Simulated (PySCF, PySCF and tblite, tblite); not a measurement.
# C5H11NO: a path driven as rotation about a bond, and NMR exchange, part 2 of 2

PySCF and tblite. Atoms count from 0. The steps go on from the part before.

### Step 9. Kinetics and line shapes

The job: settings as JSON, then the geometry in Å.

```
{"job": {"smiles": "CC(C)N(C)C=O", "charge": 0, "mult": 1, "motion": "rotation", "what": "single bond", "atoms": [1, 3], "drives": [{"terms": [["t", [0, 1, 3, 4], 0.16666666666666666], ["t", [0, 1, 3, 5], 0.16666666666666666], ["t", [2, 1, 3, 4], 0.16666666666666666], ["t", [2, 1, 3, 5], 0.16666666666666666], ["t", [10, 1, 3, 4], 0.16666666666666666], ["t", [10, 1, 3, 5], 0.16666666666666666]], "by": -120, "n": 8}], "study": "path", "level": {"kind": "nmr", "xc": "BP86", "basis": "pcSseg-1"}, "fields": [90, 250, 600], "first": 3, "seed": 82, "kind": "path"}, "charge": 0, "multiplicity": 1}
C     -1.301708    -0.756033    -0.958427
C     -0.723556     0.003577     0.234739
C     -0.936435     1.509153     0.090596
N      0.683078    -0.320651     0.442389
C      1.645169     0.050038    -0.562965
C      1.046841    -0.951539     1.570856
O      0.304918    -1.290188     2.462763
H     -2.380945    -0.632500    -0.978392
H     -1.078041    -1.816776    -0.874575
H     -0.899941    -0.381665    -1.897509
H     -1.220840    -0.340968     1.148352
H     -2.000170     1.728540     0.120039
H     -0.453385     2.039816     0.907613
H     -0.540074     1.874512    -0.854225
H      1.699104     1.135812    -0.669713
H      2.628635    -0.317676    -0.274889
H      1.381819    -0.386206    -1.528181
H      2.136774    -1.140930     1.609874
```

What it wrote:

```text
stationary points (kcal/mol above the start)
  n  kind          group   xTB      DFT    lowest mode
  0  minimum      C1       0.00     0.00      18.1
  1  saddle       C1       5.34     6.28     -55.9
  2  minimum      Cs       0.90     1.41      61.4

GFN2-xTB energies: T/K, barrier G, reaction G (kcal/mol), k forward, k back (1/s)
 150.00     6.04     1.12   4.95e+03   4.29e+05
 200.00     6.26     1.19   5.98e+05   2.37e+07
 250.00     6.50     1.24   1.09e+07   2.65e+08
 298.15     6.73     1.29   7.22e+07   1.28e+09
 350.00     6.99     1.34   3.15e+08   4.31e+09
 400.00     7.25     1.38   9.17e+08   1.04e+10
 500.00     7.76     1.45   4.21e+09   3.63e+10

BP86/pcSseg-1 + D3(BJ) energies: T/K, barrier G, reaction G (kcal/mol), k forward, k back (1/s)
 150.00     6.98     1.63        210   9.98e+04
 200.00     7.20     1.69    5.6e+04   7.93e+06
 250.00     7.44     1.75   1.64e+06   1.11e+08
 298.15     7.67     1.80   1.47e+07   6.13e+08
 350.00     7.93     1.85   8.12e+07   2.31e+09
 400.00     8.19     1.89   2.81e+08   6.03e+09
 500.00     8.71     1.96   1.63e+09   2.35e+10
```

Barriers by level (kcal/mol; entropies in cal/(mol K)). Zero-point and thermal terms come from xTB in every row. ΔG‡ leaves symmetry out; the rate counts one path; effective ΔG‡, where given, is the barrier that would give that rate by Eyring's equation alone:

| level | ΔE‡ | with zero-point | ΔH‡ | ΔS‡ | ΔG‡ (298 K) | ΔE of reaction | k at 298 K (1/s) | effective ΔG‡ |
| --- | --- | --- | --- | --- | --- | --- | --- | --- |
| GFN2-xTB | 5.34 | 5.58 | 4.79 | -6.5 | 6.73 | 0.90 | 7.2e+07 | 6.73 |
| BP86/pcSseg-1 + D3(BJ) | 6.28 | 6.53 | 5.73 | -6.5 | 7.67 | 1.41 | 1.5e+07 | 7.67 |

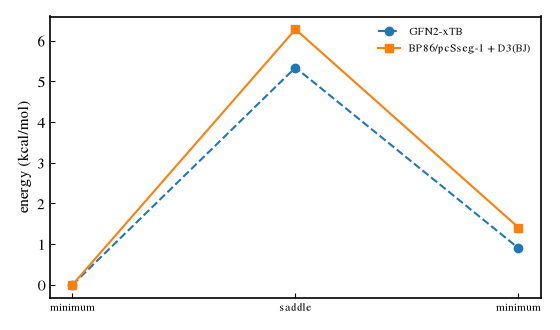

The xTB stationary points, at both levels.

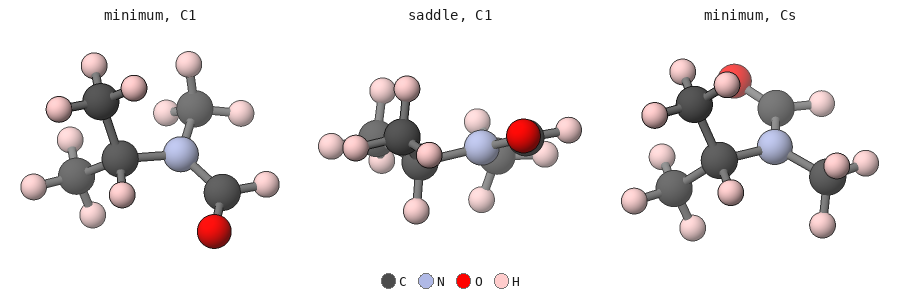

The stationary points in order.

Sites that the driver pairs across this motion, and where their lines would merge (no couplings; faster rotations or exchange between molecules can average them sooner):

| nucleus | sites: shielding (ppm) | proton frequency (MHz) | spread (Hz) | coalescence (K) | lines at 298 K |
| --- | --- | --- | --- | --- | --- |
| 13C | C1: 137.8; C1 (end): 123.2 | 600 | 2208 | not given | – |
| 17O | O6: -71.0; O6 (end): -90.0 | 600 | 1551 | not given | – |
| 1H | H10: 26.53; H10 (end): 28.69 | 600 | 1294 | not given | – |
| 13C | C4: 152.2; C4 (end): 143.7 | 600 | 1276 | not given | – |
| 13C | C0: 160.7; C2: 160.3; C0, C2 (end): 163.2 | 600 | 438 | not given | – |
| 15N | N3: 112.4; N3 (end): 117.7 | 600 | 322 | not given | – |
| 1H | H7, H8, H9: 30.53; H11, H12, H13: 30.51; H7, H8, H9 and 3 more (end): 30.11 | 600 | 253 | not given | – |
| 13C | C5: 25.0; C5 (end): 23.6 | 600 | 217 | not given | – |

A dash: the driver gave no coalescence for this row (it judged the minor form too scarce).

Rows that set an atom against itself at the end compare its shielding in the two forms.

Lines of quadrupolar nuclei are broad, so their coalescence could hardly be seen.

### Step 10. Shieldings, start: BP86/pcSseg-1

The job: settings as JSON, then the geometry in Å.

```
{"job": {"kind": "nmr", "xc": "BP86", "basis": "pcSseg-1", "grid": 0, "pop": false}, "charge": 0, "multiplicity": 1}
C     -1.301708    -0.756033    -0.958427
C     -0.723556     0.003577     0.234739
C     -0.936435     1.509153     0.090596
N      0.683078    -0.320651     0.442389
C      1.645169     0.050038    -0.562965
C      1.046841    -0.951539     1.570856
O      0.304918    -1.290188     2.462763
H     -2.380945    -0.632500    -0.978392
H     -1.078041    -1.816776    -0.874575
H     -0.899941    -0.381665    -1.897509
H     -1.220840    -0.340968     1.148352
H     -2.000170     1.728540     0.120039
H     -0.453385     2.039816     0.907613
H     -0.540074     1.874512    -0.854225
H      1.699104     1.135812    -0.669713
H      2.628635    -0.317676    -0.274889
H      1.381819    -0.386206    -1.528181
H      2.136774    -1.140930     1.609874
```

What it wrote:

```text
final grid: 14400 points
cycle   1  E = -326.8262361734  dE =  7.389e-01  |g| = 9.979e-01  |ddm| = 3.601e+00
cycle   2  E = -325.2610327590  dE =  1.565e+00  |g| = 2.740e+00  |ddm| = 4.456e+00
cycle   3  E = -326.9731013540  dE = -1.712e+00  |g| = 5.027e-01  |ddm| = 4.129e+00
cycle   4  E = -327.0245598279  dE = -5.146e-02  |g| = 2.221e-01  |ddm| = 5.849e-01
cycle   5  E = -327.0337214808  dE = -9.162e-03  |g| = 1.013e-01  |ddm| = 2.286e-01
cycle   6  E = -327.0357925658  dE = -2.071e-03  |g| = 2.107e-02  |ddm| = 7.393e-02
cycle   7  E = -327.0358872189  dE = -9.465e-05  |g| = 5.388e-03  |ddm| = 1.761e-02
cycle   8  E = -327.0358936805  dE = -6.462e-06  |g| = 1.577e-03  |ddm| = 6.962e-03
cycle   9  E = -327.0358942161  dE = -5.356e-07  |g| = 3.048e-04  |ddm| = 1.306e-03
cycle  10  E = -327.0358942267  dE = -1.059e-08  |g| = 1.972e-04  |ddm| = 3.897e-04
cycle  11  E = -327.0358942358  dE = -9.069e-09  |g| = 3.656e-05  |ddm| = 2.128e-04
cycle  12  E = -327.0358942361  dE = -3.299e-10  |g| = 5.958e-06  |ddm| = 4.009e-05
converged SCF energy = -327.0358942361

GIAO shielding tensors (ppm)
atom      isotropic    diamagn.    paramagn.     s11        s22        s33       span
  0 C      161.138     248.793     -87.654    139.602    157.201    186.612     47.010
  1 C      138.267     247.549    -109.282    105.561    150.551    158.690     53.129
  2 C      160.509     248.815     -88.306    140.328    156.137    185.063     44.735
  3 N      112.690     333.817    -221.128    -24.580    151.596    211.054    235.634
  4 C      152.533     247.323     -94.790    134.706    141.067    181.826     47.119
  5 C       25.661     246.314    -220.653    -59.958     65.577     71.363    131.320
  6 O      -69.755     402.301    -472.057   -347.256   -168.063    306.053    653.309
  7 H       30.489      30.327       0.162     26.622     27.953     36.892     10.271
  8 H       30.682      31.165      -0.483     26.634     28.206     37.206     10.572
  9 H       30.334      31.849      -1.515     26.593     29.756     34.651      8.058
 10 H       26.513      33.418      -6.905     22.781     25.900     30.859      8.078
 11 H       30.451      30.327       0.124     26.590     27.942     36.819     10.229
 12 H       30.657      31.208      -0.552     26.700     28.076     37.193     10.493
 13 H       30.373      31.898      -1.525     26.751     29.718     34.651      7.900
 14 H       28.887      31.061      -2.174     23.956     27.960     34.747     10.791
 15 H       28.810      30.492      -1.682     25.682     27.141     33.608      7.926
 16 H       28.860      31.207      -2.347     23.885     28.255     34.439     10.555
 17 H       23.553      28.639      -5.086     19.500     24.393     26.767      7.267
```

Wall time 18 s (1 thread of Intel Xeon Platinum 8488C, shared host); peak memory 0.63 GiB.

In short: HOMO -5.71 eV, LUMO -0.20 eV; dipole 3.91 D.

The input is unsound on purpose (integration grid far too coarse), so these values are not to be used.

### Step 11. Single-point energy, saddle of leg 1: BP86/pcSseg-1

The job: settings as JSON, then the geometry in Å.

```
{"job": {"kind": "sp", "xc": "BP86", "basis": "pcSseg-1", "grid": 0, "pop": false}, "charge": 0, "multiplicity": 1}
C     -0.993991    -0.020711    -1.413033
C     -0.696742    -0.140210     0.084871
C     -1.377053     1.020577     0.804276
N      0.752440    -0.188606     0.323947
C      1.507961    -1.027138    -0.580664
C      1.361633     0.279918     1.429536
O      0.881612     0.863325     2.370137
H     -2.064676     0.106006    -1.550058
H     -0.691276    -0.903654    -1.968341
H     -0.492773     0.850940    -1.827421
H     -1.125287    -1.087023     0.452221
H     -2.436275     1.018114     0.557694
H     -1.266102     0.942099     1.879502
H     -0.944240     1.965108     0.484366
H      1.595353    -0.567959    -1.566828
H      2.510850    -1.181033    -0.186212
H      1.026984    -2.002893    -0.683795
H      2.451584     0.073140     1.389802
```

What it wrote:

```text
final grid: 14400 points
cycle   1  E = -326.8119239555  dE =  7.414e-01  |g| = 1.005e+00  |ddm| = 3.607e+00
cycle   2  E = -325.0903340385  dE =  1.722e+00  |g| = 2.830e+00  |ddm| = 4.837e+00
cycle   3  E = -326.9650663593  dE = -1.875e+00  |g| = 4.882e-01  |ddm| = 4.537e+00
cycle   4  E = -327.0123861620  dE = -4.732e-02  |g| = 2.309e-01  |ddm| = 5.826e-01
cycle   5  E = -327.0225800766  dE = -1.019e-02  |g| = 9.789e-02  |ddm| = 2.309e-01
cycle   6  E = -327.0244753692  dE = -1.895e-03  |g| = 2.353e-02  |ddm| = 7.557e-02
cycle   7  E = -327.0245983089  dE = -1.229e-04  |g| = 4.771e-03  |ddm| = 1.998e-02
cycle   8  E = -327.0246029731  dE = -4.664e-06  |g| = 1.683e-03  |ddm| = 5.714e-03
cycle   9  E = -327.0246034604  dE = -4.873e-07  |g| = 3.538e-04  |ddm| = 1.434e-03
cycle  10  E = -327.0246034804  dE = -2.000e-08  |g| = 1.769e-04  |ddm| = 4.265e-04
cycle  11  E = -327.0246034874  dE = -7.002e-09  |g| = 4.531e-05  |ddm| = 1.973e-04
cycle  12  E = -327.0246034879  dE = -4.864e-10  |g| = 8.347e-06  |ddm| = 4.712e-05
converged SCF energy = -327.0246034879
```

Run time: 12 s. Hardware: 1 thread of Intel Xeon Platinum 8488C, shared host; peak memory 0.52 GiB.

This run: HOMO -5.55 eV, LUMO -0.31 eV; dipole 3.93 D.

The input is unsound on purpose (integration grid far too coarse), so these values are not to be used.

### Step 12. Shieldings, end: BP86/pcSseg-1

The job: settings as JSON, then the geometry in Å.

```
{"job": {"kind": "nmr", "xc": "BP86", "basis": "pcSseg-1", "grid": 0, "pop": false}, "charge": 0, "multiplicity": 1}
C     -0.864495     0.758867    -1.405319
C     -0.663563    -0.152359    -0.196148
C     -1.479609     0.325953     1.002993
N      0.757182    -0.242505     0.150505
C      1.367416    -1.544505     0.071528
C      1.455099     0.841298     0.523670
O      1.036310     1.970761     0.620680
H     -1.911817     0.763360    -1.695030
H     -0.269805     0.410745    -2.247351
H     -0.561543     1.771497    -1.156626
H     -0.980041    -1.167992    -0.459627
H     -2.537010     0.329760     0.752760
H     -1.323782    -0.331423     1.855829
H     -1.176596     1.332390     1.275503
H      1.301542    -1.938048    -0.946412
H      2.417267    -1.478636     0.351594
H      0.868922    -2.243817     0.748202
H      2.511835     0.591782     0.747682
```

What it wrote:

```text
final grid: 14400 points
cycle   1  E = -326.8217458722  dE =  7.387e-01  |g| = 1.000e+00  |ddm| = 3.601e+00
cycle   2  E = -325.0558804412  dE =  1.766e+00  |g| = 2.853e+00  |ddm| = 5.009e+00
cycle   3  E = -326.9698346016  dE = -1.914e+00  |g| = 4.983e-01  |ddm| = 4.737e+00
cycle   4  E = -327.0193269430  dE = -4.949e-02  |g| = 2.430e-01  |ddm| = 6.119e-01
cycle   5  E = -327.0306190850  dE = -1.129e-02  |g| = 1.021e-01  |ddm| = 2.420e-01
cycle   6  E = -327.0326592964  dE = -2.040e-03  |g| = 2.457e-02  |ddm| = 7.791e-02
cycle   7  E = -327.0327942990  dE = -1.350e-04  |g| = 5.244e-03  |ddm| = 2.253e-02
cycle   8  E = -327.0327996054  dE = -5.306e-06  |g| = 1.794e-03  |ddm| = 5.971e-03
cycle   9  E = -327.0328003039  dE = -6.986e-07  |g| = 4.472e-04  |ddm| = 1.450e-03
cycle  10  E = -327.0328003433  dE = -3.935e-08  |g| = 1.694e-04  |ddm| = 5.320e-04
cycle  11  E = -327.0328003495  dE = -6.222e-09  |g| = 5.359e-05  |ddm| = 2.051e-04
cycle  12  E = -327.0328003502  dE = -6.929e-10  |g| = 8.783e-06  |ddm| = 5.867e-05
converged SCF energy = -327.0328003502

GIAO shielding tensors (ppm)
atom      isotropic    diamagn.    paramagn.     s11        s22        s33       span
  0 C      163.603     248.770     -85.167    140.911    165.265    184.633     43.722
  1 C      123.573     246.212    -122.640    105.139    110.857    154.723     49.583
  2 C      163.797     248.846     -85.049    141.293    165.311    184.787     43.494
  3 N      117.915     335.512    -217.598     -7.034    161.911    198.867    205.901
  4 C      143.867     245.626    -101.759    121.320    129.866    180.415     59.095
  5 C       24.329     247.378    -223.049    -57.979     64.043     66.924    124.904
  6 O      -89.581     403.369    -492.950   -387.358   -174.630    293.246    680.604
  7 H       30.925      30.513       0.412     26.715     28.691     37.369     10.653
  8 H       30.593      31.291      -0.698     26.451     28.815     36.513     10.062
  9 H       28.723      31.483      -2.759     23.572     29.561     33.037      9.465
 10 H       28.661      33.878      -5.217     25.401     28.793     31.790      6.388
 11 H       30.926      30.505       0.421     26.702     28.709     37.368     10.666
 12 H       30.596      31.296      -0.700     26.458     28.803     36.527     10.069
 13 H       28.719      31.498      -2.779     23.547     29.573     33.037      9.490
 14 H       28.821      30.167      -1.346     24.129     27.492     34.842     10.713
 15 H       28.625      30.000      -1.375     25.471     26.788     33.615      8.144
 16 H       28.814      30.158      -1.344     24.116     27.493     34.832     10.716
 17 H       23.390      29.267      -5.877     18.976     24.050     27.144      8.168
```

Wall time 19 s (1 thread of Intel Xeon Platinum 8488C, shared host); peak memory 0.63 GiB.

Key values: HOMO -5.62 eV, LUMO -0.27 eV; dipole 3.83 D.

The input is unsound on purpose (integration grid far too coarse), so these values are not to be used.

### Step 13. Second level: BP86/pcSseg-1 + D3(BJ)

The job: settings as JSON, then the geometry in Å.

```
{"job": {"smiles": "CC(C)N(C)C=O", "charge": 0, "mult": 1, "motion": "rotation", "what": "single bond", "atoms": [1, 3], "drives": [{"terms": [["t", [0, 1, 3, 4], 0.16666666666666666], ["t", [0, 1, 3, 5], 0.16666666666666666], ["t", [2, 1, 3, 4], 0.16666666666666666], ["t", [2, 1, 3, 5], 0.16666666666666666], ["t", [10, 1, 3, 4], 0.16666666666666666], ["t", [10, 1, 3, 5], 0.16666666666666666]], "by": -120, "n": 8}], "study": "path", "level": {"kind": "nmr", "xc": "BP86", "basis": "pcSseg-1", "bad": "integration grid far too coarse", "grid": 0}, "fields": [90, 250, 600], "first": 3, "seed": 82, "kind": "pathvar"}, "charge": 0, "multiplicity": 1}
C     -1.301708    -0.756033    -0.958427
C     -0.723556     0.003577     0.234739
C     -0.936435     1.509153     0.090596
N      0.683078    -0.320651     0.442389
C      1.645169     0.050038    -0.562965
C      1.046841    -0.951539     1.570856
O      0.304918    -1.290188     2.462763
H     -2.380945    -0.632500    -0.978392
H     -1.078041    -1.816776    -0.874575
H     -0.899941    -0.381665    -1.897509
H     -1.220840    -0.340968     1.148352
H     -2.000170     1.728540     0.120039
H     -0.453385     2.039816     0.907613
H     -0.540074     1.874512    -0.854225
H      1.699104     1.135812    -0.669713
H      2.628635    -0.317676    -0.274889
H      1.381819    -0.386206    -1.528181
H      2.136774    -1.140930     1.609874
```

What it wrote:

```text
stationary points (kcal/mol above the start)
  n  kind          group   xTB      DFT    lowest mode
  0  minimum      C1       0.00     0.00      18.1
  1  saddle       C1       5.34     7.05     -55.9
  2  minimum      Cs       0.90     1.82      61.4

GFN2-xTB energies: T/K, barrier G, reaction G (kcal/mol), k forward, k back (1/s)
 150.00     6.04     1.12   4.95e+03   4.29e+05
 200.00     6.26     1.19   5.98e+05   2.37e+07
 250.00     6.50     1.24   1.09e+07   2.65e+08
 298.15     6.73     1.29   7.22e+07   1.28e+09
 350.00     6.99     1.34   3.15e+08   4.31e+09
 400.00     7.25     1.38   9.17e+08   1.04e+10
 500.00     7.76     1.45   4.21e+09   3.63e+10

BP86/pcSseg-1 + D3(BJ) energies: T/K, barrier G, reaction G (kcal/mol), k forward, k back (1/s)
 150.00     7.75     2.04       15.8   2.95e+04
 200.00     7.97     2.10   8.05e+03   3.18e+06
 250.00     8.21     2.16   3.47e+05   5.33e+07
 298.15     8.44     2.21   4.01e+06   3.32e+08
 350.00     8.70     2.25   2.68e+07   1.37e+09
 400.00     8.96     2.29   1.06e+08   3.82e+09
 500.00     9.48     2.37   7.51e+08   1.63e+10
```

This level is unsound on purpose: integration grid far too coarse. Its values are not to be used.

Barriers by level (kcal/mol; entropies in cal/(mol K)). Zero-point and thermal terms come from xTB in every row. ΔG‡ leaves symmetry out; the rate counts one path; effective ΔG‡, where given, is the barrier that would give that rate by Eyring's equation alone:

| level | ΔE‡ | with zero-point | ΔH‡ | ΔS‡ | ΔG‡ (298 K) | ΔE of reaction | k at 298 K (1/s) | effective ΔG‡ |
| --- | --- | --- | --- | --- | --- | --- | --- | --- |
| GFN2-xTB | 5.34 | 5.58 | 4.79 | -6.5 | 6.73 | 0.90 | 7.2e+07 | 6.73 |
| BP86/pcSseg-1 + D3(BJ) | 7.05 | 7.30 | 6.50 | -6.5 | 8.44 | 1.82 | 4e+06 | 8.44 |

### Step 14. What came out

What follows sums up all 2 parts.

| quantity | value |
| --- | --- |
| barrier (BP86/pcSseg-1 + D3(BJ)) | ΔE‡ 6.3, ΔG‡(298 K) 7.7 kcal/mol |
| barrier (GFN2-xTB) | ΔE‡ 5.3 kcal/mol |
| rate at 298 K | 1.5e+07 s⁻¹ |
| end of the path | 1.4 kcal/mol from the start |

**Reading.** DFT puts the top 6.3 kcal/mol above the start (xTB: 5.3); the rate from the DFT barrier is 1.5e+07 s⁻¹ at 298 K. An error of 1.4 kcal/mol changes that rate tenfold.
